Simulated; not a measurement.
**Run report: SiH$_{3}$F, molecular dynamics (part 1 of 3)**

System: SiH$_{3}$F.
Method: RKS B3LYP-D4/def2-TZVP.

It belongs to a series of runs on one base structure; here: dynamics from the start. Figures and captions count atoms from 1; the log counts them from 0 in places.

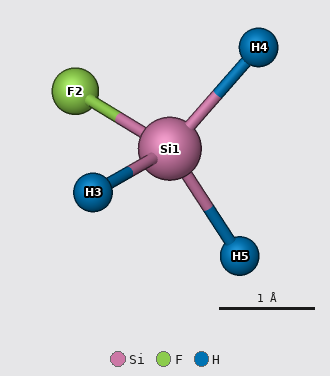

*The starting structure (ball-and-stick view, seen at a tilt; atoms are numbered from 1 in the order of the input).*

Bond lengths as drawn: F–Si 1.61 Å and H–Si 1.48 Å.

## Results in brief

| quantity | value |
| --- | --- |
| outcome | finished |
| mean temperature over the second half | 43 K |
| trajectory | 250 steps, 125 fs |
| ensemble | nvt_nose_hoover |
| temperature in the input | 50.0 K |
| time step | 0.5 fs |
| potential energy (last step) | −10647.0610 eV |
| mean-field energy (last step) | −10646.9846 eV |
| largest force (length of the vector) (last step) | 0.713 eV/Å |
| hardware | 2 threads of Intel Xeon @ 2.90GHz (Ice Lake), 32 GiB of memory available, shared host |
| wall time | 2.4 min (CPU time 4.4 min) |
| peak memory | 0.15 GiB |

So short a trajectory is not equilibrated.

## Input file
```yaml
crystal:
  periodic: [false, false, false]
  atoms:
    - { symbol: Si, position_ang: [0.000281, 0.0, -0.01679] }
    - { symbol: F, position_ang: [9.7e-05, 0.0, 1.589251] }
    - { symbol: H, position_ang: [1.403129, 0.0, -0.480194] }
    - { symbol: H, position_ang: [-0.701053, 1.214867, -0.480433] }
    - { symbol: H, position_ang: [-0.701053, -1.214867, -0.480433] }
basis:
  gaussian: { orbitals: def2-TZVP }
hamiltonian:
  xc: b3lyp
  dispersion: d4
md:
  timestep: 0.5
  n_steps: 250
  ensemble: nvt_nose_hoover
  temperature: 50.0
  initial_velocities: maxwell_boltzmann
  seed: 721007
  nose_hoover: { tau: 20.0, chain_length: 5 }
```

Command:
```bash
dft run input.yaml --threads 2 --pin off --max-ram 3072MiB --backend cpu --events-out ev --progress --plain --runs-dir out
```

## Log
```
Engine: dft, x86_64-unknown-linux-gnu
Functional definition: B3LYP
  parameter a0 = 0.2
  parameter ax = 0.72
  parameter ac = 0.81
  exchange = (1 - a0 - ax)*slater_x + ax*b88_x + a0*exact_x
  correlation = (1 - ac)*vwn_rpa_c + ac*lyp_c
549 factors; their error is unknown
mean field evaluation 1: about -10645.4335 eV, gradient 3.3e1 eV
mean field evaluation 2: about -10642.9783 eV, gradient 5.5e1 eV
mean field evaluation 4: about -10646.9616 eV, gradient 5.8e-1 eV
mean field evaluation 8: about -10646.9958 eV, gradient 8.2e-2 eV
mean field -10646.99579884 eV, -391.2698788146 hartree, gradient 2.9e-5 eV, S^2 0.000000; 0 other end points of the search recorded, 0 dependent functions left out
the calculation of the forces begins
reference -10646.99599898 eV, -391.2698861694 hartree; 13, 13 occupied and 73, 73 virtual orbitals, 549 factors
md step     0: t =     0.00 fs  T =    50.0 K  F+E_penalty+E_count = -10647.07209741 eV  E_kin = 0.019389 eV  conserved = -10647.05270841 eV  (23 SCF iters)
these checks for a lower state are left out or cut short: starts, cluster_reference, orbital_swaps, neighbouring_geometries, increment
549 factors; their error is unknown
mean field evaluation 16: about -10646.9621 eV, gradient 1.9e-1 eV
mean field -10646.99548520 eV, -391.2698672882 hartree, gradient 1.1e-5 eV, S^2 0.000000; 0 other end points of the search recorded, 0 dependent functions left out
the calculation of the forces begins
reference -10646.99568533 eV, -391.2698746428 hartree; 13, 13 occupied and 73, 73 virtual orbitals, 549 factors
md step     1: t =     0.50 fs  T =    49.2 K  F+E_penalty+E_count = -10647.07179544 eV  E_kin = 0.019090 eV  conserved = -10647.05270592 eV  (20 SCF iters)
[... from here on the SCF iterations and repeated set-up lines of each step are left out, up to the last step ...]
md step     2: t =     1.00 fs  T =    47.0 K  F+E_penalty+E_count = -10647.07093509 eV  E_kin = 0.018236 eV  conserved = -10647.05269934 eV  (20 SCF iters)
md step     3: t =     1.50 fs  T =    43.7 K  F+E_penalty+E_count = -10647.06961978 eV  E_kin = 0.016932 eV  conserved = -10647.05268983 eV  (20 SCF iters)
md step     4: t =     2.00 fs  T =    39.5 K  F+E_penalty+E_count = -10647.06799971 eV  E_kin = 0.015327 eV  conserved = -10647.05267891 eV  (20 SCF iters)
md step     5: t =     2.50 fs  T =    35.1 K  F+E_penalty+E_count = -10647.06624753 eV  E_kin = 0.013593 eV  conserved = -10647.05266824 eV  (20 SCF iters)
md step     6: t =     3.00 fs  T =    30.7 K  F+E_penalty+E_count = -10647.06453201 eV  E_kin = 0.011898 eV  conserved = -10647.05265936 eV  (20 SCF iters)
md step     7: t =     3.50 fs  T =    26.8 K  F+E_penalty+E_count = -10647.06299377 eV  E_kin = 0.010381 eV  conserved = -10647.05265344 eV  (20 SCF iters)
md step     8: t =     4.00 fs  T =    23.6 K  F+E_penalty+E_count = -10647.06172665 eV  E_kin = 0.009136 eV  conserved = -10647.05265113 eV  (20 SCF iters)
md step     9: t =     4.50 fs  T =    21.1 K  F+E_penalty+E_count = -10647.06076733 eV  E_kin = 0.008198 eV  conserved = -10647.05265249 eV  (20 SCF iters)
md step    10: t =     5.00 fs  T =    19.5 K  F+E_penalty+E_count = -10647.06009435 eV  E_kin = 0.007547 eV  conserved = -10647.05265699 eV  (20 SCF iters)
md step    11: t =     5.50 fs  T =    18.3 K  F+E_penalty+E_count = -10647.05963654 eV  E_kin = 0.007113 eV  conserved = -10647.05266357 eV  (20 SCF iters)
md step    12: t =     6.00 fs  T =    17.5 K  F+E_penalty+E_count = -10647.05928957 eV  E_kin = 0.006794 eV  conserved = -10647.05267082 eV  (19 SCF iters)
md step    13: t =     6.50 fs  T =    16.7 K  F+E_penalty+E_count = -10647.05893798 eV  E_kin = 0.006474 eV  conserved = -10647.05267722 eV  (19 SCF iters)
md step    14: t =     7.00 fs  T =    15.6 K  F+E_penalty+E_count = -10647.05847952 eV  E_kin = 0.006054 eV  conserved = -10647.05268130 eV  (19 SCF iters)
md step    15: t =     7.50 fs  T =    14.1 K  F+E_penalty+E_count = -10647.05784786 eV  E_kin = 0.005466 eV  conserved = -10647.05268200 eV  (19 SCF iters)
md step    16: t =     8.00 fs  T =    12.1 K  F+E_penalty+E_count = -10647.05702971 eV  E_kin = 0.004694 eV  conserved = -10647.05267880 eV  (20 SCF iters)
md step    17: t =     8.50 fs  T =     9.8 K  F+E_penalty+E_count = -10647.05607303 eV  E_kin = 0.003785 eV  conserved = -10647.05267192 eV  (20 SCF iters)
md step    18: t =     9.00 fs  T =     7.3 K  F+E_penalty+E_count = -10647.05508397 eV  E_kin = 0.002842 eV  conserved = -10647.05266232 eV  (19 SCF iters)
md step    19: t =     9.50 fs  T =     5.2 K  F+E_penalty+E_count = -10647.05421206 eV  E_kin = 0.002009 eV  conserved = -10647.05265162 eV  (19 SCF iters)
md step    20: t =    10.00 fs  T =     3.8 K  F+E_penalty+E_count = -10647.05362541 eV  E_kin = 0.001455 eV  conserved = -10647.05264181 eV  (19 SCF iters)
md step    21: t =    10.50 fs  T =     3.4 K  F+E_penalty+E_count = -10647.05347972 eV  E_kin = 0.001337 eV  conserved = -10647.05263485 eV  (16 SCF iters)
md step    22: t =    11.00 fs  T =     4.6 K  F+E_penalty+E_count = -10647.05388730 eV  E_kin = 0.001772 eV  conserved = -10647.05263234 eV  (16 SCF iters)
md step    23: t =    11.50 fs  T =     7.3 K  F+E_penalty+E_count = -10647.05489176 eV  E_kin = 0.002813 eV  conserved = -10647.05263507 eV  (22 SCF iters)
md step    24: t =    12.00 fs  T =    11.4 K  F+E_penalty+E_count = -10647.05645457 eV  E_kin = 0.004435 eV  conserved = -10647.05264285 eV  (20 SCF iters)
md step    25: t =    12.50 fs  T =    16.8 K  F+E_penalty+E_count = -10647.05845639 eV  E_kin = 0.006534 eV  conserved = -10647.05265453 eV  (19 SCF iters)
md step    26: t =    13.00 fs  T =    23.0 K  F+E_penalty+E_count = -10647.06071347 eV  E_kin = 0.008938 eV  conserved = -10647.05266818 eV  (19 SCF iters)
md step    27: t =    13.50 fs  T =    29.5 K  F+E_penalty+E_count = -10647.06300609 eV  E_kin = 0.011438 eV  conserved = -10647.05268159 eV  (19 SCF iters)
md step    28: t =    14.00 fs  T =    35.6 K  F+E_penalty+E_count = -10647.06511302 eV  E_kin = 0.013819 eV  conserved = -10647.05269256 eV  (20 SCF iters)
md step    29: t =    14.50 fs  T =    41.0 K  F+E_penalty+E_count = -10647.06684583 eV  E_kin = 0.015888 eV  conserved = -10647.05269942 eV  (20 SCF iters)
md step    30: t =    15.00 fs  T =    45.2 K  F+E_penalty+E_count = -10647.06807626 eV  E_kin = 0.017511 eV  conserved = -10647.05270128 eV  (20 SCF iters)
md step    31: t =    15.50 fs  T =    48.0 K  F+E_penalty+E_count = -10647.06875231 eV  E_kin = 0.018623 eV  conserved = -10647.05269811 eV  (20 SCF iters)
md step    32: t =    16.00 fs  T =    49.6 K  F+E_penalty+E_count = -10647.06890079 eV  E_kin = 0.019239 eV  conserved = -10647.05269073 eV  (20 SCF iters)
md step    33: t =    16.50 fs  T =    50.1 K  F+E_penalty+E_count = -10647.06861669 eV  E_kin = 0.019440 eV  conserved = -10647.05268058 eV  (20 SCF iters)
md step    34: t =    17.00 fs  T =    49.9 K  F+E_penalty+E_count = -10647.06804187 eV  E_kin = 0.019357 eV  conserved = -10647.05266948 eV  (20 SCF iters)
md step    35: t =    17.50 fs  T =    49.4 K  F+E_penalty+E_count = -10647.06733704 eV  E_kin = 0.019144 eV  conserved = -10647.05265934 eV  (20 SCF iters)
md step    36: t =    18.00 fs  T =    48.9 K  F+E_penalty+E_count = -10647.06665189 eV  E_kin = 0.018947 eV  conserved = -10647.05265182 eV  (20 SCF iters)
md step    37: t =    18.50 fs  T =    48.7 K  F+E_penalty+E_count = -10647.06609792 eV  E_kin = 0.018879 eV  conserved = -10647.05264810 eV  (20 SCF iters)
md step    38: t =    19.00 fs  T =    49.0 K  F+E_penalty+E_count = -10647.06572833 eV  E_kin = 0.018994 eV  conserved = -10647.05264871 eV  (20 SCF iters)
md step    39: t =    19.50 fs  T =    49.7 K  F+E_penalty+E_count = -10647.06552798 eV  E_kin = 0.019284 eV  conserved = -10647.05265345 eV  (20 SCF iters)
md step    40: t =    20.00 fs  T =    50.7 K  F+E_penalty+E_count = -10647.06541502 eV  E_kin = 0.019670 eV  conserved = -10647.05266137 eV  (20 SCF iters)
md step    41: t =    20.50 fs  T =    51.6 K  F+E_penalty+E_count = -10647.06525432 eV  E_kin = 0.020018 eV  conserved = -10647.05267081 eV  (20 SCF iters)
md step    42: t =    21.00 fs  T =    52.0 K  F+E_penalty+E_count = -10647.06488154 eV  E_kin = 0.020162 eV  conserved = -10647.05268011 eV  (21 SCF iters)
md step    43: t =    21.50 fs  T =    51.4 K  F+E_penalty+E_count = -10647.06413292 eV  E_kin = 0.019933 eV  conserved = -10647.05268697 eV  (20 SCF iters)
md step    44: t =    22.00 fs  T =    49.5 K  F+E_penalty+E_count = -10647.06287922 eV  E_kin = 0.019191 eV  conserved = -10647.05268962 eV  (20 SCF iters)
md step    45: t =    22.50 fs  T =    46.1 K  F+E_penalty+E_count = -10647.06105575 eV  E_kin = 0.017858 eV  conserved = -10647.05268676 eV  (20 SCF iters)
md step    46: t =    23.00 fs  T =    41.1 K  F+E_penalty+E_count = -10647.05868448 eV  E_kin = 0.015943 eV  conserved = -10647.05267798 eV  (22 SCF iters)
md step    47: t =    23.50 fs  T =    34.9 K  F+E_penalty+E_count = -10647.05588261 eV  E_kin = 0.013548 eV  conserved = -10647.05266376 eV  (20 SCF iters)
md step    48: t =    24.00 fs  T =    28.0 K  F+E_penalty+E_count = -10647.05285515 eV  E_kin = 0.010869 eV  conserved = -10647.05264603 eV  (20 SCF iters)
md step    49: t =    24.50 fs  T =    21.1 K  F+E_penalty+E_count = -10647.04986909 eV  E_kin = 0.008163 eV  conserved = -10647.05262729 eV  (19 SCF iters)
md step    50: t =    25.00 fs  T =    14.8 K  F+E_penalty+E_count = -10647.04721428 eV  E_kin = 0.005721 eV  conserved = -10647.05261051 eV  (19 SCF iters)
md step    51: t =    25.50 fs  T =     9.8 K  F+E_penalty+E_count = -10647.04515595 eV  E_kin = 0.003812 eV  conserved = -10647.05259862 eV  (20 SCF iters)
md step    52: t =    26.00 fs  T =     6.8 K  F+E_penalty+E_count = -10647.04388818 eV  E_kin = 0.002645 eV  conserved = -10647.05259376 eV  (17 SCF iters)
md step    53: t =    26.50 fs  T =     6.0 K  F+E_penalty+E_count = -10647.04349842 eV  E_kin = 0.002328 eV  conserved = -10647.05259676 eV  (17 SCF iters)
md step    54: t =    27.00 fs  T =     7.4 K  F+E_penalty+E_count = -10647.04395104 eV  E_kin = 0.002851 eV  conserved = -10647.05260694 eV  (17 SCF iters)
md step    55: t =    27.50 fs  T =    10.5 K  F+E_penalty+E_count = -10647.04509427 eV  E_kin = 0.004090 eV  conserved = -10647.05262221 eV  (20 SCF iters)
md step    56: t =    28.00 fs  T =    15.0 K  F+E_penalty+E_count = -10647.04668931 eV  E_kin = 0.005829 eV  conserved = -10647.05263950 eV  (19 SCF iters)
md step    57: t =    28.50 fs  T =    20.1 K  F+E_penalty+E_count = -10647.04845588 eV  E_kin = 0.007803 eV  conserved = -10647.05265549 eV  (19 SCF iters)
md step    58: t =    29.00 fs  T =    25.1 K  F+E_penalty+E_count = -10647.05012414 eV  E_kin = 0.009749 eV  conserved = -10647.05266718 eV  (19 SCF iters)
md step    59: t =    29.50 fs  T =    29.5 K  F+E_penalty+E_count = -10647.05148289 eV  E_kin = 0.011450 eV  conserved = -10647.05267256 eV  (19 SCF iters)
md step    60: t =    30.00 fs  T =    32.9 K  F+E_penalty+E_count = -10647.05241456 eV  E_kin = 0.012777 eV  conserved = -10647.05267086 eV  (19 SCF iters)
md step    61: t =    30.50 fs  T =    35.3 K  F+E_penalty+E_count = -10647.05291125 eV  E_kin = 0.013705 eV  conserved = -10647.05266269 eV  (19 SCF iters)
md step    62: t =    31.00 fs  T =    36.9 K  F+E_penalty+E_count = -10647.05306983 eV  E_kin = 0.014316 eV  conserved = -10647.05264975 eV  (19 SCF iters)
md step    63: t =    31.50 fs  T =    38.1 K  F+E_penalty+E_count = -10647.05306817 eV  E_kin = 0.014775 eV  conserved = -10647.05263454 eV  (20 SCF iters)
md step    64: t =    32.00 fs  T =    39.4 K  F+E_penalty+E_count = -10647.05312737 eV  E_kin = 0.015296 eV  conserved = -10647.05261992 eV  (20 SCF iters)
md step    65: t =    32.50 fs  T =    41.5 K  F+E_penalty+E_count = -10647.05346702 eV  E_kin = 0.016098 eV  conserved = -10647.05260859 eV  (20 SCF iters)
md step    66: t =    33.00 fs  T =    44.8 K  F+E_penalty+E_count = -10647.05426085 eV  E_kin = 0.017361 eV  conserved = -10647.05260273 eV  (20 SCF iters)
md step    67: t =    33.50 fs  T =    49.5 K  F+E_penalty+E_count = -10647.05559990 eV  E_kin = 0.019182 eV  conserved = -10647.05260358 eV  (20 SCF iters)
md step    68: t =    34.00 fs  T =    55.6 K  F+E_penalty+E_count = -10647.05746918 eV  E_kin = 0.021556 eV  conserved = -10647.05261134 eV  (20 SCF iters)
md step    69: t =    34.50 fs  T =    62.8 K  F+E_penalty+E_count = -10647.05974168 eV  E_kin = 0.024357 eV  conserved = -10647.05262527 eV  (22 SCF iters)
md step    70: t =    35.00 fs  T =    70.5 K  F+E_penalty+E_count = -10647.06219004 eV  E_kin = 0.027357 eV  conserved = -10647.05264316 eV  (20 SCF iters)
md step    71: t =    35.50 fs  T =    78.0 K  F+E_penalty+E_count = -10647.06451713 eV  E_kin = 0.030247 eV  conserved = -10647.05266245 eV  (20 SCF iters)
md step    72: t =    36.00 fs  T =    84.3 K  F+E_penalty+E_count = -10647.06639880 eV  E_kin = 0.032687 eV  conserved = -10647.05268003 eV  (25 SCF iters)
md step    73: t =    36.50 fs  T =    88.6 K  F+E_penalty+E_count = -10647.06753498 eV  E_kin = 0.034359 eV  conserved = -10647.05269279 eV  (26 SCF iters)
md step    74: t =    37.00 fs  T =    90.3 K  F+E_penalty+E_count = -10647.06770110 eV  E_kin = 0.035018 eV  conserved = -10647.05269842 eV  (26 SCF iters)
md step    75: t =    37.50 fs  T =    89.1 K  F+E_penalty+E_count = -10647.06679011 eV  E_kin = 0.034545 eV  conserved = -10647.05269508 eV  (26 SCF iters)
md step    76: t =    38.00 fs  T =    85.0 K  F+E_penalty+E_count = -10647.06483953 eV  E_kin = 0.032970 eV  conserved = -10647.05268275 eV  (26 SCF iters)
md step    77: t =    38.50 fs  T =    78.6 K  F+E_penalty+E_count = -10647.06203386 eV  E_kin = 0.030476 eV  conserved = -10647.05266287 eV  (26 SCF iters)
md step    78: t =    39.00 fs  T =    70.6 K  F+E_penalty+E_count = -10647.05868120 eV  E_kin = 0.027376 eV  conserved = -10647.05263846 eV  (25 SCF iters)
md step    79: t =    39.50 fs  T =    62.0 K  F+E_penalty+E_count = -10647.05516473 eV  E_kin = 0.024062 eV  conserved = -10647.05261356 eV  (20 SCF iters)
md step    80: t =    40.00 fs  T =    54.0 K  F+E_penalty+E_count = -10647.05187735 eV  E_kin = 0.020933 eV  conserved = -10647.05259265 eV  (20 SCF iters)
md step    81: t =    40.50 fs  T =    47.3 K  F+E_penalty+E_count = -10647.04915100 eV  E_kin = 0.018331 eV  conserved = -10647.05257938 eV  (20 SCF iters)
md step    82: t =    41.00 fs  T =    42.5 K  F+E_penalty+E_count = -10647.04719719 eV  E_kin = 0.016473 eV  conserved = -10647.05257602 eV  (20 SCF iters)
md step    83: t =    41.50 fs  T =    39.8 K  F+E_penalty+E_count = -10647.04607130 eV  E_kin = 0.015423 eV  conserved = -10647.05258270 eV  (20 SCF iters)
md step    84: t =    42.00 fs  T =    38.9 K  F+E_penalty+E_count = -10647.04567007 eV  E_kin = 0.015085 eV  conserved = -10647.05259733 eV  (20 SCF iters)
md step    85: t =    42.50 fs  T =    39.3 K  F+E_penalty+E_count = -10647.04576259 eV  E_kin = 0.015236 eV  conserved = -10647.05261637 eV  (20 SCF iters)
md step    86: t =    43.00 fs  T =    40.2 K  F+E_penalty+E_count = -10647.04604657 eV  E_kin = 0.015578 eV  conserved = -10647.05263536 eV  (20 SCF iters)
md step    87: t =    43.50 fs  T =    40.8 K  F+E_penalty+E_count = -10647.04621713 eV  E_kin = 0.015812 eV  conserved = -10647.05265024 eV  (20 SCF iters)
md step    88: t =    44.00 fs  T =    40.5 K  F+E_penalty+E_count = -10647.04603186 eV  E_kin = 0.015697 eV  conserved = -10647.05265795 eV  (20 SCF iters)
md step    89: t =    44.50 fs  T =    38.9 K  F+E_penalty+E_count = -10647.04535948 eV  E_kin = 0.015102 eV  conserved = -10647.05265706 eV  (22 SCF iters)
md step    90: t =    45.00 fs  T =    36.2 K  F+E_penalty+E_count = -10647.04420369 eV  E_kin = 0.014027 eV  conserved = -10647.05264789 eV  (20 SCF iters)
md step    91: t =    45.50 fs  T =    32.5 K  F+E_penalty+E_count = -10647.04269987 eV  E_kin = 0.012606 eV  conserved = -10647.05263220 eV  (20 SCF iters)
md step    92: t =    46.00 fs  T =    28.6 K  F+E_penalty+E_count = -10647.04108803 eV  E_kin = 0.011076 eV  conserved = -10647.05261287 eV  (20 SCF iters)
md step    93: t =    46.50 fs  T =    25.1 K  F+E_penalty+E_count = -10647.03966834 eV  E_kin = 0.009734 eV  conserved = -10647.05259325 eV  (19 SCF iters)
md step    94: t =    47.00 fs  T =    22.9 K  F+E_penalty+E_count = -10647.03874814 eV  E_kin = 0.008885 eV  conserved = -10647.05257668 eV  (19 SCF iters)
md step    95: t =    47.50 fs  T =    22.7 K  F+E_penalty+E_count = -10647.03858899 eV  E_kin = 0.008793 eV  conserved = -10647.05256599 eV  (19 SCF iters)
md step    96: t =    48.00 fs  T =    24.8 K  F+E_penalty+E_count = -10647.03936164 eV  E_kin = 0.009630 eV  conserved = -10647.05256303 eV  (19 SCF iters)
md step    97: t =    48.50 fs  T =    29.5 K  F+E_penalty+E_count = -10647.04111525 eV  E_kin = 0.011454 eV  conserved = -10647.05256855 eV  (19 SCF iters)
md step    98: t =    49.00 fs  T =    36.6 K  F+E_penalty+E_count = -10647.04376459 eV  E_kin = 0.014184 eV  conserved = -10647.05258205 eV  (19 SCF iters)
md step    99: t =    49.50 fs  T =    45.4 K  F+E_penalty+E_count = -10647.04709695 eV  E_kin = 0.017615 eV  conserved = -10647.05260179 eV  (19 SCF iters)
md step   100: t =    50.00 fs  T =    55.3 K  F+E_penalty+E_count = -10647.05079814 eV  E_kin = 0.021435 eV  conserved = -10647.05262519 eV  (19 SCF iters)
md step   101: t =    50.50 fs  T =    65.2 K  F+E_penalty+E_count = -10647.05449398 eV  E_kin = 0.025269 eV  conserved = -10647.05264894 eV  (19 SCF iters)
md step   102: t =    51.00 fs  T =    74.1 K  F+E_penalty+E_count = -10647.05780256 eV  E_kin = 0.028729 eV  conserved = -10647.05266960 eV  (25 SCF iters)
md step   103: t =    51.50 fs  T =    81.2 K  F+E_penalty+E_count = -10647.06038989 eV  E_kin = 0.031471 eV  conserved = -10647.05268401 eV  (25 SCF iters)
md step   104: t =    52.00 fs  T =    85.7 K  F+E_penalty+E_count = -10647.06202118 eV  E_kin = 0.033248 eV  conserved = -10647.05268986 eV  (25 SCF iters)
md step   105: t =    52.50 fs  T =    87.6 K  F+E_penalty+E_count = -10647.06259887 eV  E_kin = 0.033954 eV  conserved = -10647.05268606 eV  (25 SCF iters)
md step   106: t =    53.00 fs  T =    86.7 K  F+E_penalty+E_count = -10647.06217999 eV  E_kin = 0.033639 eV  conserved = -10647.05267318 eV  (25 SCF iters)
md step   107: t =    53.50 fs  T =    83.8 K  F+E_penalty+E_count = -10647.06096726 eV  E_kin = 0.032504 eV  conserved = -10647.05265344 eV  (25 SCF iters)
md step   108: t =    54.00 fs  T =    79.6 K  F+E_penalty+E_count = -10647.05927304 eV  E_kin = 0.030860 eV  conserved = -10647.05263046 eV  (25 SCF iters)
md step   109: t =    54.50 fs  T =    75.0 K  F+E_penalty+E_count = -10647.05746076 eV  E_kin = 0.029073 eV  conserved = -10647.05260872 eV  (25 SCF iters)
md step   110: t =    55.00 fs  T =    70.9 K  F+E_penalty+E_count = -10647.05587401 eV  E_kin = 0.027488 eV  conserved = -10647.05259259 eV  (22 SCF iters)
md step   111: t =    55.50 fs  T =    68.0 K  F+E_penalty+E_count = -10647.05476800 eV  E_kin = 0.026362 eV  conserved = -10647.05258517 eV  (20 SCF iters)
md step   112: t =    56.00 fs  T =    66.6 K  F+E_penalty+E_count = -10647.05425961 eV  E_kin = 0.025813 eV  conserved = -10647.05258780 eV  (20 SCF iters)
md step   113: t =    56.50 fs  T =    66.5 K  F+E_penalty+E_count = -10647.05430708 eV  E_kin = 0.025802 eV  conserved = -10647.05259956 eV  (20 SCF iters)
md step   114: t =    57.00 fs  T =    67.4 K  F+E_penalty+E_count = -10647.05472490 eV  E_kin = 0.026144 eV  conserved = -10647.05261746 eV  (25 SCF iters)
md step   115: t =    57.50 fs  T =    68.5 K  F+E_penalty+E_count = -10647.05523012 eV  E_kin = 0.026560 eV  conserved = -10647.05263741 eV  (25 SCF iters)
md step   116: t =    58.00 fs  T =    69.0 K  F+E_penalty+E_count = -10647.05550776 eV  E_kin = 0.026739 eV  conserved = -10647.05265493 eV  (25 SCF iters)
md step   117: t =    58.50 fs  T =    68.1 K  F+E_penalty+E_count = -10647.05528103 eV  E_kin = 0.026409 eV  conserved = -10647.05266633 eV  (25 SCF iters)
md step   118: t =    59.00 fs  T =    65.5 K  F+E_penalty+E_count = -10647.05436998 eV  E_kin = 0.025395 eV  conserved = -10647.05266924 eV  (25 SCF iters)
md step   119: t =    59.50 fs  T =    61.0 K  F+E_penalty+E_count = -10647.05272851 eV  E_kin = 0.023656 eV  conserved = -10647.05266318 eV  (25 SCF iters)
```
